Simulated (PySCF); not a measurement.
# One shape, several levels: C3H10SSi (SMILES C[SiH2]CCS)

Aim: a comparison of 6 runs (HF/STO-3G, HF/3-21G, BP86/3-21G, B3LYP/6-31G*, TPSS/def2-SVP, CCSD/pcseg-1) of C3H10SSi. Input form: a Python script.

The results are computed with PySCF 2.14.0.

## (1) The system as given

C3H10SSi: 15 atoms, total charge 0, spin state singlet. SMILES: `C[SiH2]CCS`. Geometry: relaxed at GFN2-xTB. This is one conformer, not always the lowest.

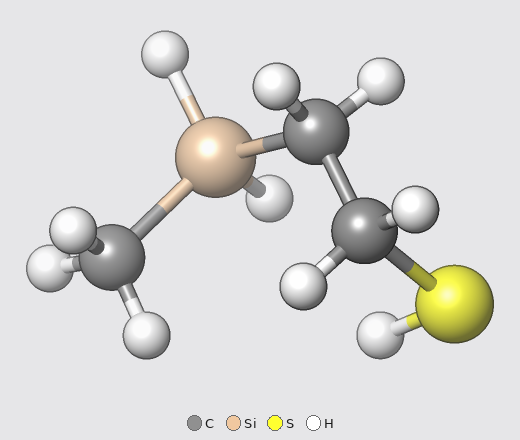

Viewed from a chosen angle; carbon grey, silicon light orange, sulfur yellow, hydrogen white.

## (2) Energy and gradient at HF/STO-3G (run 1)

Input file start.xyz:

```xyz
15
C3H10SSi
C     -0.842150    -1.454860     1.064650
Si     0.833250    -0.605610     0.786330
C      0.850470     0.196590    -0.948490
C     -0.337970     1.082940    -1.279450
S     -0.382160     2.633030    -0.311000
H     -0.850180    -1.988890     2.009700
H     -1.663620    -0.743200     1.088940
H     -1.055910    -2.176090     0.280030
H      1.920170    -1.589420     0.816980
H      1.057340     0.402130     1.831360
H      0.886300    -0.595310    -1.701480
H      1.764850     0.778790    -1.072200
H     -0.295500     1.425900    -2.315000
H     -1.285250     0.567340    -1.123010
H     -0.599630     2.066670     0.872670
```

Input file run.py:

```python
# C[SiH2]CCS
import pyscf.grad
from pyscf import gto, scf

mol = gto.Mole()
mol.atom = 'start.xyz'
mol.charge = 0
mol.verbose = 4
mol.basis = 'sto-3g'
mol.max_memory = 1860
mol.build()

mf = scf.RHF(mol)
mf.conv_tol = 1e-10
mf.kernel()
if not mf.converged:
    mf = mf.newton().run(mf.mo_coeff, mf.mo_occ)

energy = mf.e_tot
print('E = %.10f Eh' % energy)
grad = mf.Gradients().kernel()
mf.analyze()
```

Started as:

```
OMP_NUM_THREADS=1 python run.py
```

Standard output:

```text
PySCF version 2.14.0

[... 84 lines left out ...]
Two-electron Energy =                  593.207599773247694
[... 10 lines left out ...]
MO #7   energy= -6.26564634549502  occ= 2
[... 8 lines left out ...]
MO #16  energy= -0.868839931946147 occ= 2
[... 8 lines left out ...]
MO #25  energy= -0.410043214143945 occ= 2
[... 8 lines left out ...]
MO #34  energy= 0.538508051001324  occ= 0
[... 8 lines left out ...]
MO #43  energy= 0.798934564097864  occ= 0
[... 61 lines left out ...]
Dipole moment(X, Y, Z, Debye):  0.02924, -1.16418,  0.20849
```

Wall time 3.6 s (1 thread of Intel Xeon at 2.70GHz, shared host); peak memory 0.12 GiB.

## (3) Energy and gradient at HF/3-21G (run 2)

Input file job.py:

```python
from pyscf import gto

mol = gto.Mole()
mol.atom = [
    ('C', (-0.842150, -1.454860, 1.064650)),
    ('Si', (0.833250, -0.605610, 0.786330)),
    ('C', (0.850470, 0.196590, -0.948490)),
    ('C', (-0.337970, 1.082940, -1.279450)),
    ('S', (-0.382160, 2.633030, -0.311000)),
    ('H', (-0.850180, -1.988890, 2.009700)),
    ('H', (-1.663620, -0.743200, 1.088940)),
    ('H', (-1.055910, -2.176090, 0.280030)),
    ('H', (1.920170, -1.589420, 0.816980)),
    ('H', (1.057340, 0.402130, 1.831360)),
    ('H', (0.886300, -0.595310, -1.701480)),
    ('H', (1.764850, 0.778790, -1.072200)),
    ('H', (-0.295500, 1.425900, -2.315000)),
    ('H', (-1.285250, 0.567340, -1.123010)),
    ('H', (-0.599630, 2.066670, 0.872670)),
]
mol.verbose = 4
mol.max_memory = 1860
mol.spin = 0
mol.basis = '3-21g'
mol.build()

myscf = mol.RHF()
myscf.conv_tol = 1e-10
myscf.kernel()
if not myscf.converged:
    myscf = myscf.newton().run(myscf.mo_coeff, myscf.mo_occ)

energy = myscf.e_tot
print('E(%s) = %.9f' % ('HF', energy))
grad = myscf.nuc_grad_method().kernel()
dip = myscf.dip_moment()
pop, q = myscf.mulliken_pop()
```

Started as:

```
OMP_NUM_THREADS=1 python job.py
```

Standard output:

```text
PySCF version 2.14.0

[... 69 lines left out ...]
converged SCF energy = -801.729208514601
[... 12 lines left out ...]
Dipole moment(X, Y, Z, Debye): -0.33075, -2.25895, -0.21000
[... 89 lines left out ...]
charge of   14H =      0.05439
```

Run time: 4.2 s. Hardware: 1 thread of Intel Xeon at 2.70GHz, shared host; peak memory 0.14 GiB.

Runs 3 to 5 aren't shown in full; the table further down has their settings and results.

## (4) The energy at CCSD/pcseg-1 (run 6)

Input file job.py:

```python
from pyscf import gto, scf, cc

mol = gto.M(
    atom='''
C       -0.842150      -1.454860       1.064650
Si       0.833250      -0.605610       0.786330
C        0.850470       0.196590      -0.948490
C       -0.337970       1.082940      -1.279450
S       -0.382160       2.633030      -0.311000
H       -0.850180      -1.988890       2.009700
H       -1.663620      -0.743200       1.088940
H       -1.055910      -2.176090       0.280030
H        1.920170      -1.589420       0.816980
H        1.057340       0.402130       1.831360
H        0.886300      -0.595310      -1.701480
H        1.764850       0.778790      -1.072200
H       -0.295500       1.425900      -2.315000
H       -1.285250       0.567340      -1.123010
H       -0.599630       2.066670       0.872670
''',
    basis='pcseg-1',
    max_memory=1860,
    charge=0,
    verbose=4,
)

mf = scf.RHF(mol)
mf.conv_tol = 1e-10
mf.kernel()
if not mf.converged:
    mf = mf.newton().run(mf.mo_coeff, mf.mo_occ)

mycc = cc.CCSD(mf, frozen=13)
mycc.kernel()
energy = mycc.e_tot
print('E(%s) = %.9f' % ('CCSD', energy))
dip = mf.dip_moment()
pop, q = mf.mulliken_pop()
```

Started as:

```
OMP_NUM_THREADS=1 python job.py
```

Standard output:

```text
PySCF version 2.14.0

[... 71 lines left out ...]
converged SCF energy = -805.807206093627
[... 12 lines left out ...]
Init t2, MP2 energy = -806.467651993223  E_corr(MP2) -0.66044589959563
[... 11 lines left out ...]
CCSD converged
[... 2 lines left out ...]
Dipole moment(X, Y, Z, Debye): -0.26453, -1.98709, -0.24607
[... 144 lines left out ...]
charge of   14H =      0.10014
```

It took 68 s on 1 thread of Intel Xeon at 2.70GHz, shared host; peak memory 1.7 GiB.

## (5) All runs side by side

```tsv
run	level	integration grid	task	energy (Eh)	dipole moment (D) of the reference	HOMO energy (eV)	LUMO energy (eV)	wall time
1	HF/STO-3G	–	gradient	-796.845199	1.18	-6.93	12.20	3.6 s
2	HF/3-21G	–	gradient	-801.729209	2.29	-9.80	4.62	4.2 s
3	BP86/3-21G	5	gradient	-803.909198	2.25	-5.52	0.14	31 s
4	B3LYP/6-31G* (spherical functions)	5	gradient	-808.020019	1.99	-6.39	0.60	54 s
5	TPSS/def2-SVP	5	gradient	-807.797123	1.77	-5.48	0.07	1.8 min
6	CCSD/pcseg-1	–	energy	-806.540293	2.02	-9.72	3.35	68 s
```

## (6) What came out

| quantity | value |
| --- | --- |
| run 6: total energy | -806.54029 Eh |
| run 6: dipole moment (Hartree–Fock density) | 2.02 D |
| run 6: HOMO energy (Hartree–Fock orbitals) | -9.72 eV |
| run 6: LUMO energy (Hartree–Fock orbitals) | 3.35 eV |
| run 6: HOMO–LUMO gap (Hartree–Fock orbitals) | 13.08 eV |
| run 6: correlation energy (13 core orbitals frozen) | -733.1 mEh |
| run 6: T1 diagnostic | 0.008 |

Over runs 1, 2, 3, 4, 5 the dipole moment (its size) runs from 1.18 D (HF/STO-3G) to 2.29 D (HF/3-21G). Over runs 1, 2, 3, 4, 5 the HOMO–LUMO gap runs from 5.55 eV (TPSS/def2-SVP) to 19.13 eV (HF/STO-3G). The two ends differ in method and basis. Totals of different functionals can't be ranked against each other. In run 1 the basis is minimal, so the values are rough. All runs together took 4.5 min, the longest 1.8 min.
